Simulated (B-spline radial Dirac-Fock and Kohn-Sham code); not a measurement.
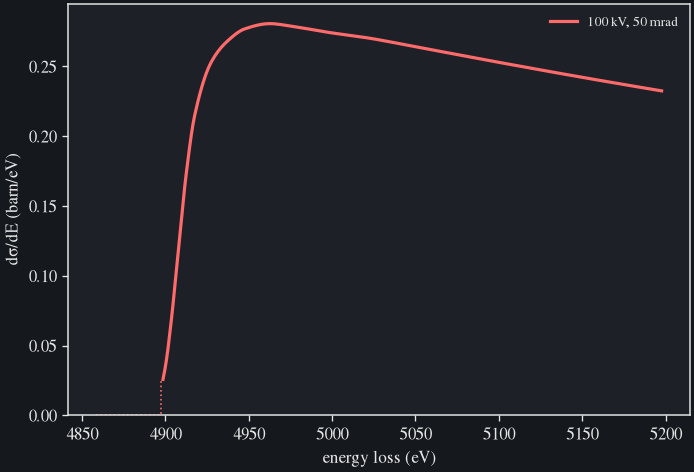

Energy-differential cross section of an inner-shell edge in electron energy loss, for the beam voltage and collection angle in the key. It refers to atomic Md, M4 (3d3/2) edge at 4897.6 eV (a computed orbital energy). Level of theory: the first Born approximation on oscillator strengths in a Dirac–Hartree–Slater potential with a Latter tail, continuum alone (no white lines or fine structure); calculated with a B-spline radial code.

Question: What partial cross section goes with a 100 eV window at 100 kV, 50 mrad?

Answer: 24.0 barn.
